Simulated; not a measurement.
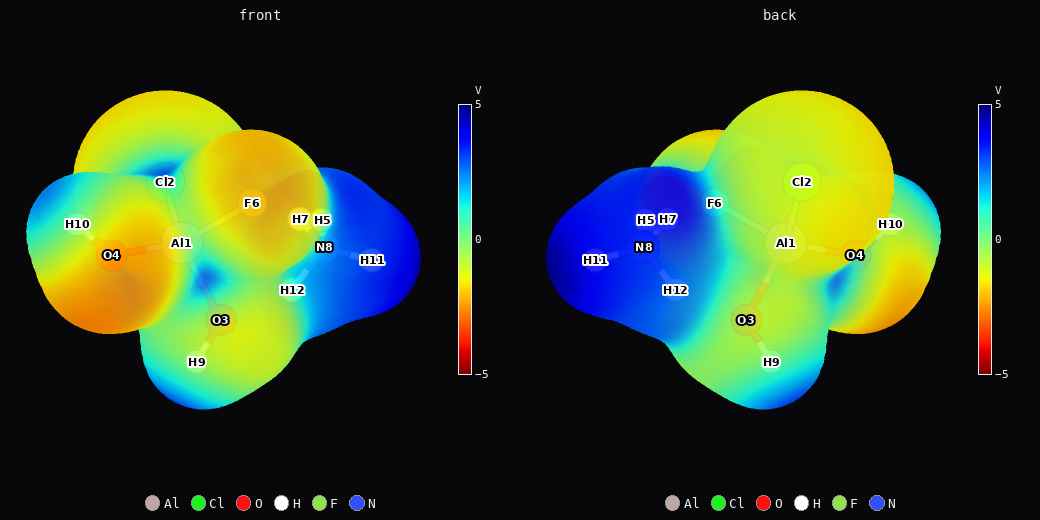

AlClFH$_{2}$O$_{2}$···NH$_{4}$. The molecular electrostatic potential painted on the density surface at 0.004 e/bohr³, seen from the front and from behind; red is negative and blue positive.

Level of theory: RHF/def2-SVP.

```xyz
12

Al   -0.9874   -0.6654   -0.2091
Cl   -0.4929    0.0955   -2.2173
O     0.5742   -1.1102    0.4997
O    -2.1611   -1.8880   -0.1272
H     0.3965    1.6434    0.6467
F    -1.2602    0.8041    0.6301
H     1.3053    1.4888   -0.7068
N     1.3195    1.3734    0.3001
H     0.8475   -2.0089    0.5777
H    -2.9631   -1.9683   -0.6102
H     2.0666    1.8950    0.7277
H     1.3553    0.3404    0.4887
```

Describe the electrostatic potential map.

Answer. The most negative region (about −2.7 V) lies over O4, the most positive (about +4.7 V) over H11. O4 is a likely acceptor of a hydrogen bond.

Timing: the run behind this (12 atoms in its input) took 2.6 min of wall time on 2 threads of AMD EPYC 7571, with a peak memory of 0.29 GiB. The host was shared with other jobs. The program was a development build.
